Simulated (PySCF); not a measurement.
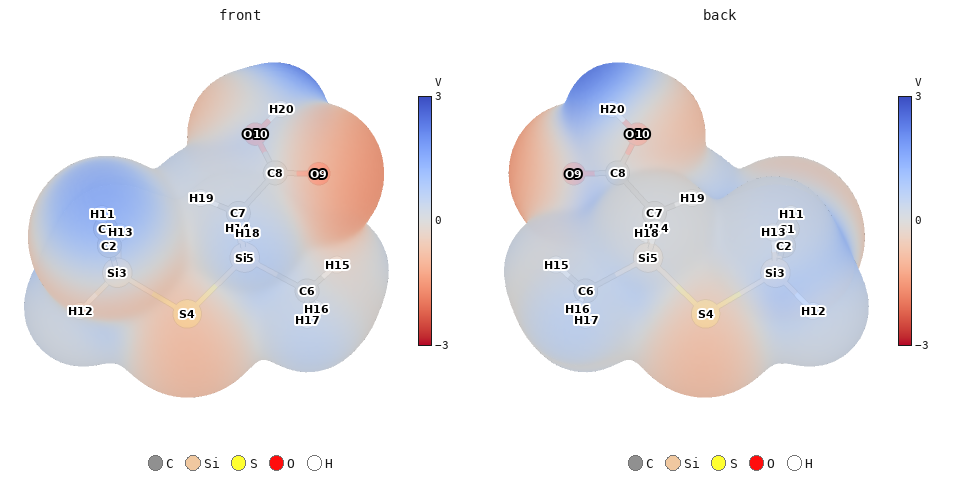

*C$_{5}$H$_{10}$O$_{2}$SSi$_{2}$. The molecular electrostatic potential painted on the density surface at 0.001 e/bohr³, seen from the front and from behind; the colour scale runs from red (negative) to blue (positive).*

Geometry: GFN2-xTB.

These are results of PBE0/pcSseg-1, SCF density, gas phase, non-relativistic (PySCF), not measurements.

Input

```
{"job": {"kind": "nmr", "xc": "PBE0", "basis": "pcSseg-1"}, "charge": 0, "multiplicity": 1}
C      3.428480     1.406941    -0.393443
C      3.104290     0.252090    -0.299834
Si     2.555731    -1.511082    -0.214419
S      0.838740    -1.775762    -1.507692
Si    -0.802690    -0.866579    -0.456617
C     -2.316244    -0.964903    -1.583087
C     -0.383418     0.964605    -0.073054
C     -1.484963     1.465452     0.776406
O     -2.530880     1.920658     0.389497
O     -1.230254     1.289825     2.087202
H      3.718623     2.415950    -0.469821
H      3.551319    -2.399736    -0.791740
H      2.157838    -1.822746     1.155583
H     -0.969948    -1.580770     0.813378
H     -3.092797    -0.293636    -1.228166
H     -2.724194    -1.970560    -1.618696
H     -2.062734    -0.678809    -2.600771
H     -0.338960     1.533209    -0.998729
H      0.564480     1.040516     0.453520
H     -1.987568     1.586014     2.615435
```

Command:

```sh
OMP_NUM_THREADS=1 python probes_run.py task.json out
```

### Which sites attract a positive test charge, and which a negative one?

A positive charge is drawn to the negative regions and a negative charge to the positive ones. The most negative region (about −1.4 V) lies over O9, the most positive (about +2.0 V) over H20. O9 is a likely acceptor of a hydrogen bond.

The PBE0/pcSseg-1 NMR shielding run behind this (20 atoms in its input) took 2 min (wall time) on one thread of Arm Neoverse N1, with a peak memory of 1.1 GiB. The host was shared, so the time is rough.
